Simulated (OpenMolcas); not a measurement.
# C6H14OS (dipropyl sulfoxide): levels of theory compared

We compute a comparison of 5 runs (CASSCF(10,10)/ANO-S-VDZ, CASSCF(2,2)/ANO-S-VDZ, CASSCF(4,4)/ANO-S-VDZ, CASSCF(6,6)/ANO-S-VDZ, CASSCF(8,8)/ANO-S-VDZ) of C6H14OS (dipropyl sulfoxide). 

The calculation is run with OpenMolcas 26.06.

### Step 1. The molecule

C6H14OS has 22 atoms, charge 0, and is taken as a singlet. SMILES: `CCCS(=O)CCC`. The shape is that of a GFN2-xTB optimisation. This is one conformer, not always the lowest.

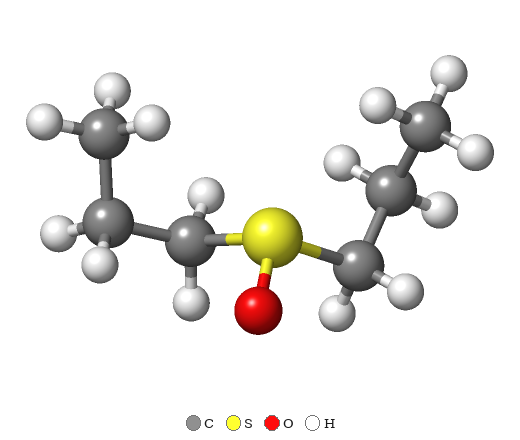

The structure, seen from a chosen angle (carbon grey, sulfur yellow, oxygen red, hydrogen white).

### Step 2. The energy at CASSCF(10,10)/ANO-S-VDZ (RICD fitting) (run 1)

Input file step2.inp:

```
* C6H14OS CASSCF

&GATEWAY
 Coord
 22
 bohr
 C     -3.12309367     0.31601890     4.43641554
 C     -1.69347807    -1.98797299     3.46604117
 C     -2.37835261    -2.59079562     0.74634733
 S     -1.53748117     0.06406172    -1.39703673
 O     -2.74121782    -0.53044612    -3.81647198
 C      1.82783759    -0.85408062    -1.79951060
 C      3.08259684     0.99456286    -3.60140225
 C      3.26191296     3.63250715    -2.46356036
 H     -2.62063440     0.70261907     6.39109155
 H     -5.15018399    -0.00589595     4.34071981
 H     -2.67730728     1.97215598     3.30643490
 H     -2.13920777    -3.62171681     4.64970892
 H      0.33733501    -1.65373713     3.62020503
 H     -1.45153643    -4.29701044     0.06568688
 H     -4.41457030    -2.81168571     0.53016266
 H      1.84926709    -2.76398902    -2.56522763
 H      2.71211604    -0.81411291     0.05625715
 H      1.96935918     1.06253631    -5.33836292
 H      4.97175605     0.31186150    -4.08362257
 H      1.38409211     4.35203927    -2.03806963
 H      4.36222489     3.60049519    -0.72580601
 H      4.16854686     4.92258538    -3.78003806
 Basis=ANO-S-VDZ
 Group=NoSym
 RICD

&SEWARD

&RASSCF
 FileOrb=$CurrDir/step1.ScfOrb
 Spin=1
 Nactel=10 0 0
 Inactive=32
 Ras2=10
 OrbListing=Nothing
```

Started as:

```bash
$ export MOLCAS_MEM=1860
$ pymolcas step2.inp > step2.log
```

The log of the run:

```text
--- Start Module: gateway ---
[...]
--- Stop Module: gateway /rc=_RC_ALL_IS_WELL_ ---
--- Start Module: seward ---
[...]
      Basis functions          104
--- Stop Module: seward /rc=_RC_ALL_IS_WELL_ ---
[...]
--- Start Module: rasscf ---
[...]
      Number of active orbitals                 10
[...]
      Spin quantum number                      0.0
[...]
      Active orbitals                           10
[...]
      Number of CSFs                         19404
[...]
      Number of root(s) required                 1
[...]
 ###    WARNING: Large orbital rotation.                                     ###
 ###############################################################################
      Molecular orbital  38 of symmetry 1 MO space 2  weight is    0.449575
[...]
 ###    WARNING: Large orbital rotation.                                     ###
 ###############################################################################
      Molecular orbital  39 of symmetry 1 MO space 2  weight is    0.482186
[...]
 ###    WARNING: Large orbital rotation.                                     ###
 ###############################################################################
      Molecular orbital  40 of symmetry 1 MO space 2  weight is    0.123533
[...]
      Convergence after 21 iterations
[...]
      printout of CI-coefficients larger than  0.05 for root  1
      energy=    -707.618605
      conf/sym  1111111111     Coeff  Weight
             1  2222200000  -0.96587 0.93291
            32  2222000200   0.06451 0.00416
            60  22u2du0d00  -0.05136 0.00264
           111  2220200020   0.09494 0.00901
           139  2u2d20u0d0   0.07235 0.00523
           162  2202220000   0.07790 0.00607
[...]
      Natural orbitals and occupation numbers for root  1
      sym 1:   1.987287   1.978489   1.967303   1.956918   1.970454   0.033907   0.017388   0.028576   0.046834   0.012845
      ************************************************************************************************************************
      *                                                    Final results                                                     *
[...]
::    RASSCF root number  1 Total energy:   -707.61860456
[...]
      Total electronic charge=   74.000000
      Total            charge=   -0.000000
[...]
      Dipole Moment (debye):
      Origin of the operator (angstrom)=   -0.3076   -0.0448   -0.3625
                   X=  3.2158E+00               Y= -6.6563E-01               Z=  4.8551E+00           Total=  5.8614E+00
      Quadrupole Moment (debye*angstrom):
[...]
--- Stop Module: rasscf /rc=_RC_ALL_IS_WELL_ ---
[...]
```

Run time: 16 s. Hardware: 1 thread of Arm Neoverse V1, shared host; peak memory 0.084 GiB.

### Step 3. A single-point energy at CASSCF(2,2)/ANO-S-VDZ (RICD fitting) (run 2)

Input file step2.input:

```
* C6H14OS CASSCF
&gateway
coord
22
bohr
C     -3.12309367     0.31601890     4.43641554
C     -1.69347807    -1.98797299     3.46604117
C     -2.37835261    -2.59079562     0.74634733
S     -1.53748117     0.06406172    -1.39703673
O     -2.74121782    -0.53044612    -3.81647198
C      1.82783759    -0.85408062    -1.79951060
C      3.08259684     0.99456286    -3.60140225
C      3.26191296     3.63250715    -2.46356036
H     -2.62063440     0.70261907     6.39109155
H     -5.15018399    -0.00589595     4.34071981
H     -2.67730728     1.97215598     3.30643490
H     -2.13920777    -3.62171681     4.64970892
H      0.33733501    -1.65373713     3.62020503
H     -1.45153643    -4.29701044     0.06568688
H     -4.41457030    -2.81168571     0.53016266
H      1.84926709    -2.76398902    -2.56522763
H      2.71211604    -0.81411291     0.05625715
H      1.96935918     1.06253631    -5.33836292
H      4.97175605     0.31186150    -4.08362257
H      1.38409211     4.35203927    -2.03806963
H      4.36222489     3.60049519    -0.72580601
H      4.16854686     4.92258538    -3.78003806
basis=ANO-S-VDZ
group=NoSym
ricd
&seward
&rasscf
fileorb=$CurrDir/step1.ScfOrb
spin=1
nactel=2 0 0
inactive=36
ras2=2
orblisting=Nothing
```

Started as:

```bash
$ export MOLCAS_MEM=1860
$ pymolcas step2.input > step2.log
```

The log of the run:

```text
--- Start Module: gateway ---
[...]
--- Stop Module: gateway /rc=_RC_ALL_IS_WELL_ ---
--- Start Module: seward ---
[...]
      Basis functions          104
--- Stop Module: seward /rc=_RC_ALL_IS_WELL_ ---
[...]
--- Start Module: rasscf ---
[...]
      Number of active orbitals                  2
[...]
      Spin quantum number                      0.0
[...]
      Active orbitals                            2
[...]
      Number of CSFs                             3
[...]
      Number of root(s) required                 1
[...]
 ###    WARNING: Large orbital rotation.                                     ###
 ###############################################################################
      Molecular orbital  38 of symmetry 1 MO space 2  weight is    0.312957
[...]
      Convergence after 35 iterations
[...]
      printout of CI-coefficients larger than  0.05 for root  1
      energy=    -707.489075
      conf/sym  11     Coeff  Weight
             1  20   0.99363 0.98730
             3  02  -0.11269 0.01270
      Natural orbitals and occupation numbers for root  1
      sym 1:   1.974603   0.025397
      ************************************************************************************************************************
      *                                                    Final results                                                     *
[...]
::    RASSCF root number  1 Total energy:   -707.48907470
[...]
      Total electronic charge=   74.000000
      Total            charge=   -0.000000
[...]
      Dipole Moment (debye):
      Origin of the operator (angstrom)=   -0.3076   -0.0448   -0.3625
                   X=  3.3821E+00               Y= -7.2230E-01               Z=  4.8310E+00           Total=  5.9413E+00
      Quadrupole Moment (debye*angstrom):
[...]
--- Stop Module: rasscf /rc=_RC_ALL_IS_WELL_ ---
[...]
```

Run time: 14 s. Hardware: 1 thread of Arm Neoverse V1, shared host; peak memory 0.084 GiB.

Runs 3 to 4 aren't shown in full; the table further down has their settings and results.

### Step 4. The energy at CASSCF(8,8)/ANO-S-VDZ (RICD fitting) (run 5)

step2.input: that of step 3 with these lines changed.

```diff
@@ -1,4 +1,4 @@
 * C6H14OS CASSCF
-&gateway
-coord
+&GATEWAY
+Coord
 22
@@ -27,12 +27,12 @@
 H      4.16854686     4.92258538    -3.78003806
-basis=ANO-S-VDZ
-group=NoSym
-ricd
-&seward
-&rasscf
-fileorb=$CurrDir/step1.ScfOrb
-spin=1
-nactel=2 0 0
-inactive=36
-ras2=2
-orblisting=Nothing
+Basis=ANO-S-VDZ
+Group=NoSym
+RICD
+&SEWARD
+&RASSCF
+FileOrb=$CurrDir/step1.ScfOrb
+Spin=1
+Nactel=8 0 0
+Inactive=33
+Ras2=8
+OrbListing=Nothing
```

Started as:

```bash
$ export MOLCAS_MEM=1860
$ pymolcas step2.input > step2.log
```

The log of the run:

```text
--- Start Module: gateway ---
[...]
--- Stop Module: gateway /rc=_RC_ALL_IS_WELL_ ---
--- Start Module: seward ---
[...]
      Basis functions          104
--- Stop Module: seward /rc=_RC_ALL_IS_WELL_ ---
[...]
--- Start Module: rasscf ---
[...]
      Number of active orbitals                  8
[...]
      Spin quantum number                      0.0
[...]
      Active orbitals                            8
[...]
      Number of CSFs                          1764
[...]
      Number of root(s) required                 1
[...]
 ###    WARNING: Large orbital rotation.                                     ###
 ###############################################################################
      Molecular orbital  38 of symmetry 1 MO space 2  weight is    0.468793
[...]
 ###    WARNING: Large orbital rotation.                                     ###
 ###############################################################################
      Molecular orbital  39 of symmetry 1 MO space 2  weight is    0.414813
[...]
 ###    WARNING: Large orbital rotation.                                     ###
 ###############################################################################
      Molecular orbital  40 of symmetry 1 MO space 2  weight is    0.110201
[...]
      Convergence after 21 iterations
[...]
      printout of CI-coefficients larger than  0.05 for root  1
      energy=    -707.583006
      conf/sym  11111111     Coeff  Weight
             1  22220000   0.96962 0.94016
            20  22200200  -0.06645 0.00442
            39  2u2dud00   0.05398 0.00291
            63  22020020  -0.09824 0.00965
            86  u2d200ud  -0.07183 0.00516
            88  20222000  -0.08109 0.00657
[...]
      Natural orbitals and occupation numbers for root  1
      sym 1:   1.979422   1.967818   1.957448   1.971584   0.033381   0.027531   0.046784   0.016032
      ************************************************************************************************************************
      *                                                    Final results                                                     *
[...]
::    RASSCF root number  1 Total energy:   -707.58300589
[...]
      Total electronic charge=   74.000000
      Total            charge=   -0.000000
[...]
      Dipole Moment (debye):
      Origin of the operator (angstrom)=   -0.3076   -0.0448   -0.3625
                   X=  3.1314E+00               Y= -6.7706E-01               Z=  4.6805E+00           Total=  5.6719E+00
      Quadrupole Moment (debye*angstrom):
[...]
--- Stop Module: rasscf /rc=_RC_ALL_IS_WELL_ ---
[...]
```

It took 12 s on 1 thread of Arm Neoverse V1, shared host; peak memory 0.084 GiB.

### Step 5. Overview of the runs

```tsv
run	level	inactive	energy (Eh)	dipole moment (D) of the reference	wall time
1	CASSCF(10,10)/ANO-S-VDZ (RICD fitting)	32	-707.618605	5.86	16 s
2	CASSCF(2,2)/ANO-S-VDZ (RICD fitting)	36	-707.489075	5.94	14 s
3	CASSCF(4,4)/ANO-S-VDZ (RICD fitting)	35	-707.522443	5.72	16 s
4	CASSCF(6,6)/ANO-S-VDZ (RICD fitting)	34	-707.564035	5.72	12 s
5	CASSCF(8,8)/ANO-S-VDZ (RICD fitting)	33	-707.583006	5.67	12 s
```

### Step 6. Results

```
                                                    quantity          value
                  run 5, CASSCF(8,8)/ANO-S-VDZ: total energy  -707.58301 Eh
run 5, CASSCF(8,8)/ANO-S-VDZ: dipole moment (CASSCF density)         5.67 D
```

**Reading.** The dipole moment runs from 5.67 D (CASSCF(8,8)/ANO-S-VDZ) to 5.94 D (CASSCF(2,2)/ANO-S-VDZ). All runs together took 70 s, the longest 16 s.
